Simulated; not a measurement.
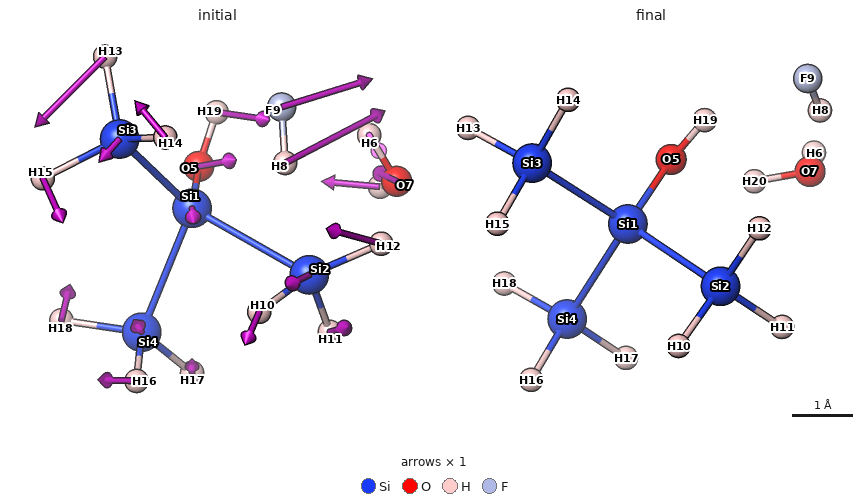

The structure of Si4H13O2F (started from a transition state, displaced along its imaginary mode) before (left) and after (right) a relaxation, at one scale. The purple arrows give the displacements, at their true length.

Style: ball-and-stick. Shown at a tilt.

These are results of RKS PBE0-D4/def2-TZVP, not measurements. Set-up: force threshold 0.005 eV/Å; at most 200 steps.

> Summarise the run.

The atom that moves furthest after the best rigid fit is H8 (2.41 Å). Largest moves by element: H 2.41 Å, F 1.71 Å, O 1.16 Å, Si 0.98 Å. Some distances before and after: Si2–H8 1.968 → 4.333 Å, Si1–H8 1.881 → 3.987 Å, Si1–F9 2.347 → 3.951 Å, Si1–Si2 2.500 → 2.348 Å. Bond angles that change, for instance: Si1–Si2–H12 132.5° → 111.0°, Si2–Si1–Si4 88.5° → 109.0°, Si1–Si2–H10 91.2° → 108.4°. Among other motions, groups turn about Si1–Si3 by about 70°, Si1–O5 by about 20°. After 58 accepted moves (62 points after the start) the energy has fallen by 156.7 kJ/mol. Largest force component: 2.6 eV/Å at the start, 0.0038 eV/Å at the end. The line search rejected the trial steps at points 7, 11, 48, 51 of the run, counted from 0.

Run time: the PBE0-D4/def2-TZVP run behind this (20 atoms in its input) took 2.5 min (wall time) on one NVIDIA H100 GPU, with 4 threads of AMD EPYC 7R13. Command: `dft run in.yaml --threads 4 --pin off --events-out ev --progress --plain --max-ram 63488MiB --backend cuda --devices 0, --max-vram 37GiB`. The host and GPU were shared, so the time is rough. The program was a development build.
